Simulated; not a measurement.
# Binding across the interface in twisted h-SiC/h-AlN monolayer on bilayer, 27.80° (78 atoms): runs compared

How much energy holds the two parts of twisted h-SiC/h-AlN monolayer on bilayer, 27.80° (78 atoms) together, how does it fall off with distance, and how much does it hang on the functional?

Computed with an electronic-structure code: Kohn-Sham DFT, LDA, PAW (set soft_2), plane waves.

### 1. The cell as built

The cell holds 78 atoms: 26 Si, 26 C, 13 Al and 13 N. Cell: a = 11.231 Å, b = 11.231 Å, c = 18.580 Å, α = 90.0°, β = 90.0°, γ = 120.0°. It derives from SiC and AlN. h-SiC (a = 3.1 Å) under h-AlN (a = 3.13 Å), monolayer on bilayer, commensurate cell of 13 unit cells a layer, twist 27.80 deg, both strained to the mean lattice constant; facing planes 3.19, 3.39 Å apart; 12 Å of vacuum; layers as built, displaced by a Gaussian of 0.01 Å. Regions: layer 1, 26 atoms (13 Si and 13 C); layer 2, 26 atoms (13 Si and 13 C); layer 3, 26 atoms (13 Al and 13 N). Vacuum lies along c.

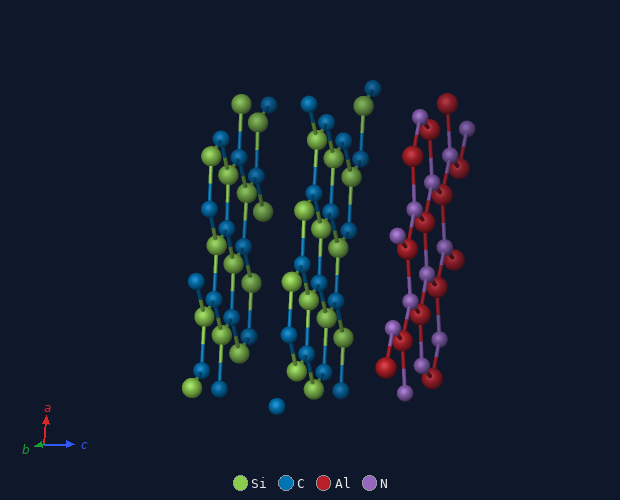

The cell as built. Bonds to atoms that aren't drawn are left out. Some periodic images of atoms are drawn too.

### 2. The reference run

The reference is a single point at the end of the relaxation.

The parts (lower: layer 1 and layer 2 and upper: layer 3) keep their atoms where they stand in it, and shifted cells move the upper part rigidly.

Its input, with most atom lines left out:

```yaml
crystal:
  lattice:
    - [11.2313, 0.0, 0.0]
    - [-5.61565, 9.72659, 0.0]
    - [0.0, 0.0, 18.58]
  atoms:
    - { symbol: Si, position: [0.12832, 0.17922, 0.32458] }
    - { symbol: C, position: [0.17976, 0.05123, 0.32372] }
    - { symbol: Si, position: [0.20562, 0.48717, 0.32457] }
    - { symbol: C, position: [0.25673, 0.35874, 0.32436] }
    - { symbol: Si, position: [0.28231, 0.79441, 0.32458] }
    - { symbol: C, position: [0.33361, 0.66645, 0.3229] }
    - { symbol: Si, position: [0.35916, 0.10229, 0.32455] }
    [... atom lines 8 to 78 left out ...]
kpoints:
  mp_grid: { grid: [3, 3, 1] }
hamiltonian:
  xc: lda
scf:
  occupations: { method: fixed }
output:
  forces: true
  populations: true
  dos:
    method: { smearing: { sigma: 0.1 } }
    de: 0.1
    projected:
      site_lists:
        Al: [Al]
        C: [C]
        "N": ["N"]
        Si: [Si]
        layer_1: [0, 1, 2, 3, 4, 5, 6, 7, 8, 9, 10, 11, 12, 13, 14, 15, 16, 17, 18, 19, 20, 21, 22, 23, 24, 25]
        layer_2: [26, 27, 28, 29, 30, 31, 32, 33, 34, 35, 36, 37, 38, 39, 40, 41, 42, 43, 44, 45, 46, 47, 48, 49, 50, 51]
        layer_3: [52, 53, 54, 55, 56, 57, 58, 59, 60, 61, 62, 63, 64, 65, 66, 67, 68, 69, 70, 71, 72, 73, 74, 75, 76, 77]
  eigenvalues: true
  write_density: true
  write_potential: true
  volumetric_format: npy
```

- free energy per atom: -431.7647 eV/atom
- r.m.s. force component: 0.00722 eV/Å

Filled and empty levels are parted by 1.79 eV (on the run's k-points); a semilocal functional tends to put such gaps too low.

### 3. The runs

Each row is one run, on 4 threads of Arm Neoverse V1, shared host. The free energy is the program's total, comparable only between runs with the same functional, potentials and atoms, or as a whole against its parts.

| run | atoms | outcome | ionic steps, all passes | free energy (eV) | time | host memory (GiB) |
| --- | --- | --- | --- | --- | --- | --- |
| Single point at the start | 78 | converged | - | -33677.307 | 85 s | 7.2 |
| Relaxation | 78 | converged | 5 | -33677.649 | 5.1 min | 7.1 |
| Single point at the relaxed geometry | 78 | converged | - | -33677.649 | 3.4 min | 8.3 |
| The lower part alone | 52 | converged | - | -22124.861 | 2 min | 5.6 |
| The upper part alone | 26 | converged | - | -11551.200 | 46 s | 3.1 |
| Upper part moved by +0.3 Å | 78 | converged | - | -33677.472 | 100 s | 7.7 |
| Upper part moved by -0.3 Å | 78 | converged | - | -33677.344 | 96 s | 7.7 |
| Upper part moved by +0.8 Å | 78 | converged | - | -33676.938 | 95 s | 7.7 |
| Upper part moved by +1.6 Å | 78 | converged | - | -33676.354 | 1.7 min | 7.7 |
| Upper part moved by +3 Å | 78 | converged | - | -33676.093 | 1.9 min | 7.7 |
| Whole cell, r2SCAN+rVV10 | 78 | converged | - | -35174.291 | 5.1 min | 9.9 |
| Lower part, r2SCAN+rVV10 | 52 | converged | - | -23127.386 | 3.9 min | 11 |
| Upper part, r2SCAN+rVV10 | 26 | converged | - | -12044.771 | 2.7 min | 8.1 |

In some runs the program notes that the exchange-correlation potential is rough where the density is thin and it cut back its work space to fit the memory limit.

### 4. Interaction energy

Whole cell less its two parts, each frozen at the geometry of the whole and solved in the same cell with the same functional, so that energy zeros cancel. The upper part is 'layer 3' and the lower part 'layer 1 and layer 2', so the cut is under the top layer, which needn't be the twisted interface. The nearest atoms of the two parts stand 3.15 Å apart. The face is 109.2 Å².

| functional | interaction energy (eV) | of it, the added dispersion term (eV) | per area (meV/Å²) | per area (J/m²) | per atom of the upper part (meV) |
| --- | --- | --- | --- | --- | --- |
| LDA | -1.587 | - | -14.5 | -0.23 | -61.0 |
| r2SCAN+rVV10 | -2.134 | - | -19.5 | -0.31 | -82.1 |

### 5. Energy against separation

The upper part is moved rigidly along the normal from its place in the reference.

| shift (Å) | energy change (eV) | per area (meV/Å²) | share of the binding lost (%) | gap (eV) |
| --- | --- | --- | --- | --- |
| -0.3 | 0.305 | 2.79 | - | 1.67 |
| +0.0 | 0.000 | 0.00 | - | 1.79 |
| +0.3 | 0.177 | 1.62 | 11 | 1.87 |
| +0.8 | 0.711 | 6.51 | 45 | 1.88 |
| +1.6 | 1.295 | 11.85 | 82 | 1.88 |
| +3.0 | 1.556 | 14.24 | 98 | 1.88 |

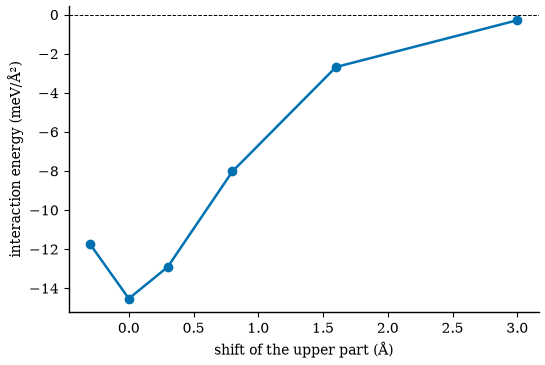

Interaction energy against the shift of the upper part; zero is the parts apart.

### 6. Levels of whole and parts

| cell | gap (eV) | vacuum level at the upper face, over the highest filled level, or over E_F where no gap is given (eV) | moment (μB) |
| --- | --- | --- | --- |
| whole | 1.79 | - | no spin |
| lower part | 1.87 | - | no spin |
| upper part | 2.93 | 5.67 | no spin |

A dash marks a cell without a clear gap, or without a flat potential in the vacuum.

### 7. Findings

The parts bind with 14.5 meV/Å² (1.59 eV for the cell) at the level LDA, the size of van der Waals binding between sheets. LDA holds no long-range dispersion, so what binding it gives comes from the overlap of the layers' densities and dies out faster with distance than real dispersion. At this one geometry the functionals range from -19.5 (r2SCAN+rVV10) to -14.5 meV/Å² (LDA). The curvature over ±0.3 Å is 0.78×10²⁰ N/m³, and the energy rises faster on the near side. At +3.0 Å, 98 % of the binding is lost. On the run's k-points the gap of the whole, 1.79 eV, lies 0.083 eV under the smaller of the parts'.

**Limits.** The functionals run at their own default cutoffs. The parts are frozen, so the energy of their deformation isn't counted. No correction is made for dipoles across the vacuum, and the parts also feel their periodic images through it. The slab bears a dipole and has periodic images along its normal, so a spurious field crosses the vacuum. The reference functional has no dispersion term, which matters for the binding between molecules or layers, where LDA binds through overlap of densities alone.

The DFT runs together took 33 min of wall time.

[Logs are printed without paths, hosts, clocks, repeated set-up lines and the standing remarks that a program may print on its own settings, such as how far it seeks lower states.]

[Hosts, paths, dates, database ids (printed as entryN), source tags and the programs' standing remarks are cut or masked in the printed files.]
